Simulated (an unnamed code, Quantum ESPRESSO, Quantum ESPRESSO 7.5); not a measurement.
**The work function of Be(0001), 4 layers, one monolayer of H on fcc sites, level by level**

How much energy does it take to lift an electron out of Be(0001), 4 layers, one monolayer of H on fcc sites, and how far do the settings matter?

Calculated with Quantum ESPRESSO 7.5; plane-wave DFT, PBE, GBRV ultrasoft pseudopotentials (geometry and cross-check by the unnamed code with PAW datasets; geometry under PBE).

## 1. The structure

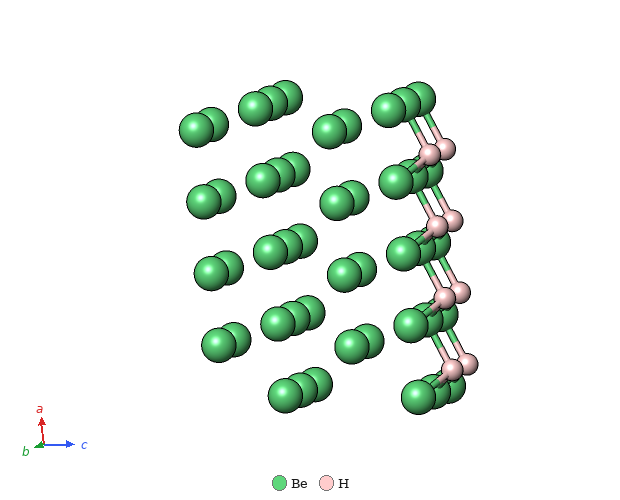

Start, viewed from the side, with the c axis across the page; beryllium green, hydrogen pink. 4×2×1 cells are drawn. Bonds to atoms that aren't drawn are left out. Some periodic images of atoms are drawn too.

The cell holds 5 atoms: 4 Be and 1 H. Cell: a = 2.290 Å, b = 2.290 Å, c = 24.383 Å, α = 90.0°, β = 90.0°, γ = 60.0°. It derives from Be. Vacuum lies along c.

## 2. Geometry from the unnamed code

A relaxation in the unnamed code fixes the structure of this slab for the runs on it.

Contents of input.yaml:

```yaml
crystal:
  lattice:
    - [2.29, 0.0, 0.0]
    - [1.145, 1.9831981747, 0.0]
    - [0.0, 0.0, 24.382645]
  atoms:
    - { symbol: Be, position: [0.6666666667, 0.6666666667, 0.3404060552] }
    - { symbol: Be, position: [0.0, 0.0, 0.4139917962] }
    - { symbol: Be, position: [0.6666666667, 0.6666666667, 0.4875775372] }
    - { symbol: Be, position: [0.0, 0.0, 0.5611632782] }
    - { symbol: H, position: [0.3333333333, 0.3333333333, 0.5901636915] }
kpoints:
  mp_grid: { grid: [12, 12, 1] }
hamiltonian:
  xc: pbe
scf:
  occupations: { method: fermi_dirac, width: 0.1 }
  convergence: { dr2_threshold: 1.0e-08 }
efield:
  axis: 3
  dipole_correction: true
  ramp_position: 0.97
  ramp_width: 0.04
relax:
  f_tol: 0.01
  constraints: [{ sites: [0, 1] }]
output:
  write_potential: true
  write_density: true
  volumetric_format: npy
```

On the command line:

```sh
$ dft run input.yaml --threads 2 --pin off --max-ram 4096MiB --backend cpu --events-out ev --progress --plain --runs-dir out
```

Numbers of over 12 decimals in the logs are rounded to 6 here.

The program printed:

```text
Engine: dft, aarch64-unknown-linux-gnu
Pseudopotentials: kind: paw
Pseudopotential: Be, paw, valence charge 2, recommended cutoff 420 eV (normal), Be.paw
Pseudopotential: H, paw, valence charge 1, recommended cutoff 420 eV (normal), H.paw
Functional definition: PBE
  parameter kappa = 0.804
  parameter beta = 0.066725
  exchange = pbe_x(kappa = kappa, mu = beta*pi^2/3)
  correlation = pbe_c(beta = beta)
Crystal: 5 atoms, lattice volume = 110.734 Å³
Basis set: ecut = 420 eV, 2145 PW (Γ), exchange–correlation on 32×32×360 points (8 copies of the dense FFT grid, shifted against one another)
Bands: 10, of which v1, the nominal top of the filled ones, is band 5 counted from 1 (4 counted from 0)
Symmetry: 6 space group operations
Space group: P3m1 (ITA 156), of the structure as read, at distance tolerance 4.8e-5 Å
k-points: 19 of 144 (time reversal used)
Non-local potential: Be, projectors of the file, l = 0: 2, l = 1: 2, l = 2: 1
Non-local potential: H, projectors of the file, l = 0: 2, l = 1: 1
PAW form: soft (Blöchl's): semilocal exchange-correlation on the pseudo side does not see the compensation charge
PAW one-centre angular grid: Be, 110 points (default); XC on 64 Gauss nodes
PAW one-centre angular grid: H, 110 points (default); XC on 64 Gauss nodes
Initial density: superposition of atomic densities (neutral atoms: chi_scale 0, normalization atom), corrected by the library's trained network
Initial wavefunctions: pseudopotential atomic-orbital guess
Functional: x = pbe(κ = 0.804, μ = 0.219515), c = pbe(β = 0.066725)
SCF iter   1: F=—  HF=-385.823888 eV  |F-HF|=—  |Δ(HF+E_count)|=         —  Δρ=5.80e-3  dr2=1.11e0  ethr=1.77e-3  p=0.060 e·Å  D=9.76e-2 V/Å  ΔV_dip=-2.38 eV  dr2_dipole=3.98e-1  V_vac-E_F(+/−)=3.35/5.73 eV  ⟨swp⟩=10.4  Hψ=2243  notcnv=0
efield: sawtooth ramp at fractional position 0.9700 (set: `efield.ramp_position`, or a place that a band, a saddle search or an elastic batch's reference lends), width 0.0400; the density the first Hamiltonian is built on has a dipole p = 0.060 e·Å; the dipole correction subtracts the counter field D = 9.76e-2 V/Å, which shifts the + side's vacuum level by -2.38 eV against the − side's; the planar-averaged density in the ramp window peaks in size at 3.0e-6 e/Å³
preconditioner: auto → LDOS  [metal: Δε(μ)=0.257 eV  Ē_g=9.449 eV  σ=0.100 eV  W_gap=0.45  n_scr=12 (ndim 8)  ℏωp=10.6 eV  f_vac=0.593  D(μ)=0.85/eV (n_scr^D=8)  β→1.0]
SCF iter   2: F=—  HF=-385.791350 eV  |F-HF|=—  |Δ(HF+E_count)|=   3.25e-2  Δρ=3.39e-3  dr2=2.39e-1  ethr=1.77e-3  p=0.028 e·Å  D=4.60e-2 V/Å  ΔV_dip=-1.12 eV  dr2_dipole=8.85e-2  V_vac-E_F(+/−)=3.62/4.74 eV  ⟨swp⟩=1.9  Hψ=396  notcnv=0  defer=9
SCF iter   3: F=—  HF=-385.781510 eV  |F-HF|=—  |Δ(HF+E_count)|=   9.84e-3  Δρ=8.33e-4  dr2=3.59e-3  ethr=1.77e-3  p=0.039 e·Å  D=6.40e-2 V/Å  ΔV_dip=-1.56 eV  dr2_dipole=5.70e-4  V_vac-E_F(+/−)=3.58/5.15 eV  ⟨swp⟩=1.7  Hψ=217  notcnv=0  defer=9
SCF iter   4: F=—  HF=-385.781119 eV  |F-HF|=—  |Δ(HF+E_count)|=   3.91e-4  Δρ=2.82e-4  dr2=6.52e-4  ethr=3.99e-5  p=0.038 e·Å  D=6.27e-2 V/Å  ΔV_dip=-1.53 eV  dr2_dipole=2.19e-4  V_vac-E_F(+/−)=3.59/5.12 eV  ⟨swp⟩=1.8  Hψ=229  notcnv=0  defer=9
SCF iter   5: F=—  HF=-385.781118 eV  |F-HF|=—  |Δ(HF+E_count)|=   9.47e-7  Δρ=6.29e-5  dr2=1.23e-5  ethr=7.25e-6  p=0.038 e·Å  D=6.18e-2 V/Å  ΔV_dip=-1.51 eV  dr2_dipole=2.03e-6  V_vac-E_F(+/−)=3.59/5.10 eV  ⟨swp⟩=1.3  Hψ=186  notcnv=0  defer=9
SCF iter   6: F=—  HF=-385.781138 eV  |F-HF|=—  |Δ(HF+E_count)|=   2.01e-5  Δρ=2.43e-5  dr2=6.12e-6  ethr=1.37e-7  p=0.038 e·Å  D=6.21e-2 V/Å  ΔV_dip=-1.51 eV  dr2_dipole=2.46e-6  V_vac-E_F(+/−)=3.59/5.11 eV  ⟨swp⟩=2.2  Hψ=282  notcnv=0  defer=9
SCF iter   7: F=—  HF=-385.781139 eV  |F-HF|=—  |Δ(HF+E_count)|=   5.06e-7  Δρ=5.01e-6  dr2=8.94e-8  ethr=6.80e-8  p=0.038 e·Å  D=6.22e-2 V/Å  ΔV_dip=-1.52 eV  dr2_dipole=7.51e-9  V_vac-E_F(+/−)=3.59/5.11 eV  ⟨swp⟩=1.4  Hψ=205  notcnv=0  defer=9
SCF iter   8: F=-385.781139 eV  HF=-385.781139 eV  |F-HF|=2.96e-9  |Δ(HF+E_count)|=   5.26e-8  Δρ=8.27e-7  dr2=4.07e-9  ethr=1.11e-10  p=0.038 e·Å  D=6.23e-2 V/Å  ΔV_dip=-1.52 eV  dr2_dipole=1.14e-9  V_vac-E_F(+/−)=3.59/5.11 eV  ⟨swp⟩=10.6  Hψ=1102  notcnv=0
SCF 1 converged in 8 iterations: F = -385.781139 eV  dr2 = 4.07e-9
  greatest PAW one-centre occupation: 0.370 electrons in one spin orbital (limit 2), on the Be atom at site 3 (counted from 0), in its partial waves of l = 0
relax step   1: F+E_penalty+E_count = -385.78113899 eV  Δ(F+E_penalty+E_count) = +0.000e0 eV  max|allowed force component| = 8.872e-1 eV/Å  Δτ_max = 0.0000 Å  (8 SCF iters, accepted)
Initial density: handed on by an earlier stage of this run
Initial wavefunctions: those handed on with the density
iter 1 solved again at ethr=1.79e-3 eV; its pass at ethr=3.10e-3 eV (dr2=1.61e-1 eV) is discarded
SCF iter   1: F=—  HF=-385.860050 eV  |F-HF|=—  |Δ(HF+E_count)|=         —  Δρ=6.90e-3  dr2=1.45e-1  ethr=1.79e-3  p=0.038 e·Å  D=6.23e-2 V/Å  ΔV_dip=-1.52 eV  dr2_dipole=1.73e-2  V_vac-E_F(+/−)=3.52/5.04 eV  ⟨swp⟩=1.1  Hψ=1321  notcnv=0  defer=8
efield: sawtooth ramp at fractional position 0.9700 (set: `efield.ramp_position`, or a place that a band, a saddle search or an elastic batch's reference lends), width 0.0400; the density the first Hamiltonian is built on has a dipole p = 0.038 e·Å; the dipole correction subtracts the counter field D = 6.23e-2 V/Å, which shifts the + side's vacuum level by -1.52 eV against the − side's; the planar-averaged density in the ramp window peaks in size at 7.5e-7 e/Å³
preconditioner: auto → LDOS  [metal: Δε(μ)=0.168 eV  Ē_g=9.320 eV  σ=0.100 eV  W_gap=0.39  n_scr=12 (ndim 8)  ℏωp=10.6 eV  f_vac=0.583  D(μ)=1.40/eV (n_scr^D=10)  β→1.0]
SCF iter   2: F=—  HF=-385.843619 eV  |F-HF|=—  |Δ(HF+E_count)|=   1.64e-2  Δρ=2.00e-3  dr2=1.38e-2  ethr=1.61e-3  p=0.037 e·Å  D=6.00e-2 V/Å  ΔV_dip=-1.46 eV  dr2_dipole=2.59e-3  V_vac-E_F(+/−)=3.66/5.13 eV  ⟨swp⟩=2.5  Hψ=323  notcnv=0  defer=8
SCF iter   3: F=—  HF=-385.844321 eV  |F-HF|=—  |Δ(HF+E_count)|=   7.02e-4  Δρ=7.59e-4  dr2=1.23e-3  ethr=1.54e-4  p=0.037 e·Å  D=5.97e-2 V/Å  ΔV_dip=-1.46 eV  dr2_dipole=5.34e-6  V_vac-E_F(+/−)=3.67/5.13 eV  ⟨swp⟩=2.1  Hψ=261  notcnv=0  defer=8
SCF iter   4: F=—  HF=-385.844202 eV  |F-HF|=—  |Δ(HF+E_count)|=   1.19e-4  Δρ=3.33e-4  dr2=3.96e-4  ethr=1.36e-5  p=0.036 e·Å  D=5.96e-2 V/Å  ΔV_dip=-1.45 eV  dr2_dipole=4.29e-7  V_vac-E_F(+/−)=3.68/5.13 eV  ⟨swp⟩=2.4  Hψ=295  notcnv=0  defer=8
[...]
preconditioner: auto → LDOS  [metal: Δε(μ)=0.162 eV  Ē_g=9.317 eV  σ=0.100 eV  W_gap=0.37  n_scr=12 (ndim 8)  ℏωp=10.6 eV  f_vac=0.584  D(μ)=1.42/eV (n_scr^D=10)  β→1.0]
SCF iter   2: F=—  HF=-385.856258 eV  |F-HF|=—  |Δ(HF+E_count)|=   2.81e-3  Δρ=5.32e-4  dr2=5.89e-4  ethr=1.93e-4  p=0.034 e·Å  D=5.58e-2 V/Å  ΔV_dip=-1.36 eV  dr2_dipole=1.64e-4  V_vac-E_F(+/−)=3.79/5.15 eV  ⟨swp⟩=2.4  Hψ=294  notcnv=0  defer=9
SCF iter   3: F=—  HF=-385.856572 eV  |F-HF|=—  |Δ(HF+E_count)|=   3.14e-4  Δρ=1.66e-4  dr2=7.60e-5  ethr=6.55e-6  p=0.034 e·Å  D=5.52e-2 V/Å  ΔV_dip=-1.35 eV  dr2_dipole=1.35e-6  V_vac-E_F(+/−)=3.80/5.15 eV  ⟨swp⟩=2.4  Hψ=289  notcnv=0  defer=9
SCF iter   4: F=—  HF=-385.856644 eV  |F-HF|=—  |Δ(HF+E_count)|=   7.13e-5  Δρ=9.48e-5  dr2=2.97e-5  ethr=8.45e-7  p=0.034 e·Å  D=5.49e-2 V/Å  ΔV_dip=-1.34 eV  dr2_dipole=8.17e-8  V_vac-E_F(+/−)=3.81/5.15 eV  ⟨swp⟩=2.7  Hψ=292  notcnv=0  defer=9
SCF iter   5: F=—  HF=-385.856642 eV  |F-HF|=—  |Δ(HF+E_count)|=   1.45e-6  Δρ=2.94e-5  dr2=1.54e-6  ethr=3.30e-7  p=0.034 e·Å  D=5.48e-2 V/Å  ΔV_dip=-1.33 eV  dr2_dipole=5.85e-9  V_vac-E_F(+/−)=3.82/5.15 eV  ⟨swp⟩=2.4  Hψ=264  notcnv=0  defer=9
SCF iter   6: F=—  HF=-385.856641 eV  |F-HF|=—  |Δ(HF+E_count)|=   1.01e-6  Δρ=1.05e-5  dr2=2.22e-7  ethr=1.72e-8  p=0.033 e·Å  D=5.47e-2 V/Å  ΔV_dip=-1.33 eV  dr2_dipole=3.49e-8  V_vac-E_F(+/−)=3.82/5.15 eV  ⟨swp⟩=2.6  Hψ=279  notcnv=0  defer=9
SCF iter   7: F=-385.856641 eV  HF=-385.856641 eV  |F-HF|=4.93e-8  |Δ(HF+E_count)|=   2.22e-7  Δρ=2.72e-6  dr2=3.32e-9  ethr=1.11e-10  p=0.033 e·Å  D=5.47e-2 V/Å  ΔV_dip=-1.33 eV  dr2_dipole=6.14e-12  V_vac-E_F(+/−)=3.82/5.15 eV  ⟨swp⟩=8.7  Hψ=1177  notcnv=0
SCF 3 converged in 7 iterations: F = -385.856641 eV  dr2 = 3.32e-9
relax step   3: F+E_penalty+E_count = -385.85664131 eV  Δ(F+E_penalty+E_count) = -1.241e-2 eV  max|allowed force component| = 2.999e-2 eV/Å  Δτ_max = 0.0623 Å  (7 SCF iters, accepted)
SCF iter   1: F=—  HF=-385.856680 eV  |F-HF|=—  |Δ(HF+E_count)|=         —  Δρ=2.01e-4  dr2=5.01e-4  ethr=7.98e-6  p=0.033 e·Å  D=5.47e-2 V/Å  ΔV_dip=-1.33 eV  dr2_dipole=1.26e-4  V_vac-E_F(+/−)=3.82/5.16 eV  ⟨swp⟩=2.8  Hψ=648  notcnv=0  defer=9
efield: sawtooth ramp at fractional position 0.9700 (set: `efield.ramp_position`, or a place that a band, a saddle search or an elastic batch's reference lends), width 0.0400; the density the first Hamiltonian is built on has a dipole p = 0.033 e·Å; the dipole correction subtracts the counter field D = 5.47e-2 V/Å, which shifts the + side's vacuum level by -1.33 eV against the − side's; the planar-averaged density in the ramp window peaks in size at 3.0e-6 e/Å³
preconditioner: auto → LDOS  [metal: Δε(μ)=0.150 eV  Ē_g=9.366 eV  σ=0.100 eV  W_gap=0.33  n_scr=12 (ndim 8)  ℏωp=10.6 eV  f_vac=0.586  D(μ)=1.35/eV (n_scr^D=10)  β→1.0]
SCF iter   2: F=—  HF=-385.856648 eV  |F-HF|=—  |Δ(HF+E_count)|=   3.12e-5  Δρ=1.02e-4  dr2=5.20e-5  ethr=5.56e-6  p=0.033 e·Å  D=5.44e-2 V/Å  ΔV_dip=-1.33 eV  dr2_dipole=6.54e-6  V_vac-E_F(+/−)=3.83/5.15 eV  ⟨swp⟩=1.1  Hψ=344  notcnv=0  defer=9
SCF iter   3: F=—  HF=-385.856705 eV  |F-HF|=—  |Δ(HF+E_count)|=   5.66e-5  Δρ=3.92e-5  dr2=3.18e-6  ethr=5.78e-7  p=0.033 e·Å  D=5.44e-2 V/Å  ΔV_dip=-1.33 eV  dr2_dipole=9.81e-9  V_vac-E_F(+/−)=3.83/5.15 eV  ⟨swp⟩=2.2  Hψ=253  notcnv=0  defer=9
SCF iter   4: F=—  HF=-385.856704 eV  |F-HF|=—  |Δ(HF+E_count)|=   8.44e-7  Δρ=1.82e-5  dr2=7.51e-7  ethr=3.54e-8  p=0.033 e·Å  D=5.44e-2 V/Å  ΔV_dip=-1.33 eV  dr2_dipole=5.22e-10  V_vac-E_F(+/−)=3.83/5.15 eV  ⟨swp⟩=2.3  Hψ=245  notcnv=0  defer=9
SCF iter   5: F=—  HF=-385.856704 eV  |F-HF|=—  |Δ(HF+E_count)|=   3.15e-7  Δρ=4.61e-6  dr2=7.41e-8  ethr=8.35e-9  p=0.033 e·Å  D=5.43e-2 V/Å  ΔV_dip=-1.33 eV  dr2_dipole=1.46e-8  V_vac-E_F(+/−)=3.83/5.15 eV  ⟨swp⟩=1.8  Hψ=234  notcnv=0  defer=9
SCF iter   6: F=-385.856704 eV  HF=-385.856704 eV  |F-HF|=1.11e-8  |Δ(HF+E_count)|=   5.66e-8  Δρ=9.23e-7  dr2=1.75e-9  ethr=1.11e-10  p=0.033 e·Å  D=5.44e-2 V/Å  ΔV_dip=-1.33 eV  dr2_dipole=4.15e-10  V_vac-E_F(+/−)=3.83/5.15 eV  ⟨swp⟩=9.9  Hψ=1051  notcnv=0
SCF 4 converged in 6 iterations: F = -385.856704 eV  dr2 = 1.75e-9
relax step   4: F+E_penalty+E_count = -385.85670446 eV  Δ(F+E_penalty+E_count) = -6.315e-5 eV  max|allowed force component| = 6.719e-3 eV/Å  Δτ_max = 0.0032 Å  (6 SCF iters, accepted)
NSCF: frozen V_eff on 19 k-points
the band table was solved once a step of the walk had ended and its energy, with any forces and stress, was formed, with the checks that follow a solve (2357 applications of the Hamiltonian). They found nothing against the state; the energy, forces and stress were not computed again (output.eigenvalues in the input reference)
WARN: The input density's exchange-correlation potential varies sharply where the density is thin. Do not read a vacuum level from v_tot or v_xc, or from such a field of the output density. On a cell that repeats whose density bears no net charge and no dipole along the vacuum's axis use v_es (v_loc + v_h of the components); under efield.dipole_correction with no amplitude use v_es + v_field, which holds any external [...]
SCF converged after 6 iterations
Free energy (F): -385.856704 eV
Harris-Foulkes:  -385.856704 eV  (|F-HF|=1.11e-8)
Internal energy: -385.813354 eV  (E = F + TS)
E sigma→0 (E₀):  -385.835029 eV
Entropy (-TS):   -0.043350 eV (-8.670 meV/atom)
Fermi energy:    -0.688770 eV
Dipole field:    D = 0.054389 V/Å  (p = 0.033284 e·Å, saw-weighted, corrected)
Work function:   Φ+ = 3.8256 eV   Φ− = 5.1518 eV
Levels:          The Fermi level and band energies are counted from a zero that moves with the ramp; work functions are not
--- Per-component energies (eV) ---
  E_band       = -48.115708
  E_kinetic    = 94.429973
  E_local      = -3017.002526  (includes V_loc(G=0)·N_el)
  E_nonlocal   = 19.446877
  E_hartree    = 1476.945827
  E_xc         = -86.621082
  E_vxc        = -92.887406  (∫ρ·V_xc dr)
  E_paw        = -238.694843  (= ΣΔE_a)
  E_vpaw       = -6.263966  (= ΣTr[D̂ρ^β])
  E_aug_tail   = -0.001208  (compensation charges beyond the density's cutoff)
  E_efield     = 0.000905  (sawtooth field / dipole correction)
  E_vefield    = 0.271947  (∫n·V_field dr)
  E_ewald      = 1365.682723
  E_smearing   = -0.043350  (= −TS)
  E_closure    = -0.000000  (closes the sum)
  Σ components = -385.856704   (vs F -385.856704, Δ=0.00e0)
--- Forces (eV/Å), atoms counted from 1 ---
  atom   1  Be    -0.00000000    -0.00000000    -0.04454580
  atom   2  Be     0.00000000     0.00000000     0.04160041
  atom   3  Be     0.00000000    -0.00000000     0.00671941
  atom   4  Be     0.00000000     0.00000000    -0.00350295
  atom   5  H      0.00000000    -0.00000000    -0.00028252
  max |Σ_I F_I| component: 1.14e-5 eV/Å
--- Band table (eV; the first three rows and the last of 19) ---
  k-point 0: bands = ["-11.9108", "-10.5692", "-8.7396", "-6.4333", "-3.3239", "1.7097", "3.0822", "3.7182", "4.1192", "5.2404"]
  k-point 1: bands = ["-11.7150", "-10.3701", "-8.5331", "-6.2074", "-3.0959", "1.8934", "3.2988", "3.9682", "4.3651", "5.4816"]
  k-point 2: bands = ["-11.1308", "-9.7748", "-7.9183", "-5.5367", "-2.4206", "2.3906", "3.9419", "4.7173", "5.0975", "6.1997"]
  k-point 18: bands = ["-4.9986", "-1.8054", "-1.4381", "-1.3118", "-1.2616", "-0.0160", "0.4520", "3.6285", "4.8589", "5.8282"]
--- Relaxed structure (4 steps of the walk, 4 accepted, 0 SCFs on fresh bases) ---
  F+E_penalty+E_count = -385.85670446 eV   max|allowed force component| = 6.719e-3 eV/Å
  atoms:
    - { symbol: Be, position: [0.666667, 0.666667, 0.3404060552] }
    - { symbol: Be, position: [-1.850371707762447e-17, -1.850371707762447e-17, 0.4139917962] }
    - { symbol: Be, position: [0.666667, 0.666667, 0.487223] }
    - { symbol: Be, position: [-1.6620238732437922e-17, -1.8503717077624474e-17, 0.562543] }
    - { symbol: H, position: [0.333333, 0.333333, 0.597972] }
```

Run time: 4.6 s. Hardware: 2 threads of Arm Neoverse V2, shared host; peak memory 0.35 GiB; 8.8 s of CPU time.

Relaxation path:

| step | energy less that of the first step (eV) | largest force component (eV/Å) |
| --- | --- | --- |
| 1 | 0.0000 | 0.8872 |
| 2 | -0.0631 | 0.3667 |
| 3 | -0.0755 | 0.0300 |
| 4 | -0.0756 | 0.0067 |

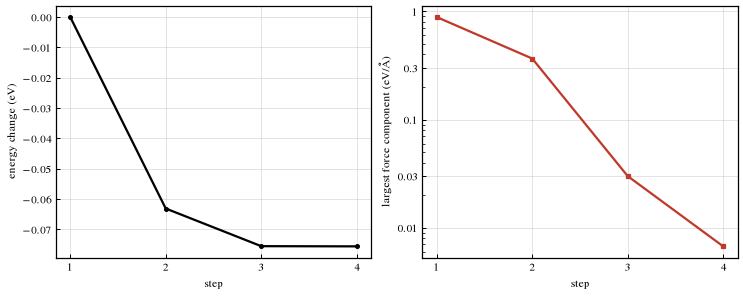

Energy and largest force along the relaxation.

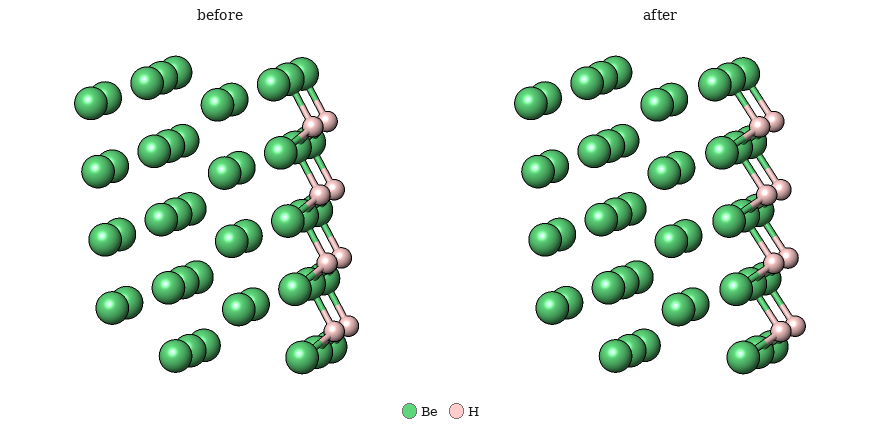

The structure before and after the relaxation, drawn at the same scale. Bonds to atoms that aren't drawn are left out.

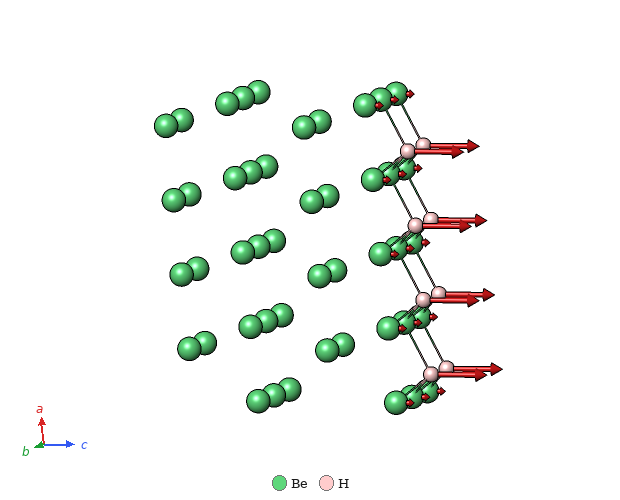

Displacements in the relaxation, exaggerated; the longest in the cell stands for 0.19 Å. Bonds to atoms that aren't drawn are left out. 4×2×1 cells are drawn. Some periodic images of atoms are drawn too.

The atoms that moved most (Å):

| atom | dx | dy | dz | length |
| --- | --- | --- | --- | --- |
| H5 | 0.000 | 0.000 | 0.190 | 0.190 |
| Be4 | 0.000 | 0.000 | 0.034 | 0.034 |
| Be3 | 0.000 | 0.000 | -0.009 | 0.009 |

Final coordinates:

```cif
data_structure
_symmetry_space_group_name_H-M 'P 1'
_symmetry_Int_Tables_number 1
_cell_length_a 2.2900
_cell_length_b 2.2900
_cell_length_c 24.3826
_cell_angle_alpha 90.000
_cell_angle_beta 90.000
_cell_angle_gamma 60.000
_cell_volume 110.73
loop_
_atom_site_label
_atom_site_type_symbol
_atom_site_fract_x
_atom_site_fract_y
_atom_site_fract_z
_atom_site_occupancy
Be1 Be 0.66667 0.66667 0.34041 1
Be2 Be 0.00000 0.00000 0.41399 1
Be3 Be 0.66667 0.66667 0.48722 1
Be4 Be 0.00000 0.00000 0.56254 1
H5 H 0.33333 0.33333 0.59797 1
```

The relaxation lowers the energy by 15 meV an atom. Held were the atoms numbered 1 and 2; the forces quoted are those on the free ones.

Read from the output:

| Item | Value |
| --- | --- |
| free energy | -385.8567 eV |
| energy at zero smearing | -385.8350 eV |
| smearing term TS | 0.04335 eV |
| Fermi energy | -0.6888 eV |
| symmetry operations | 6 |
| work function of the upper face | 3.826 eV |
| work function of the lower face | 5.152 eV |
| dipole along the normal | 0.03328 e·Å |

(Part 1 of 6 ends here.)

[Logs are printed without paths, hosts, clocks, repeated set-up lines and the standing remarks that a program may print on its own settings, such as how far it seeks lower states.]

[Hosts, paths, dates, database ids (printed as entryN), source tags and the programs' standing remarks are cut or masked in the printed files.]

[Maps of the electrostatic potential energy from the unnamed code leave out the sawtooth potential of an applied field or a dipole correction, so their vacuum need not be flat; planar profiles and work functions include it.]
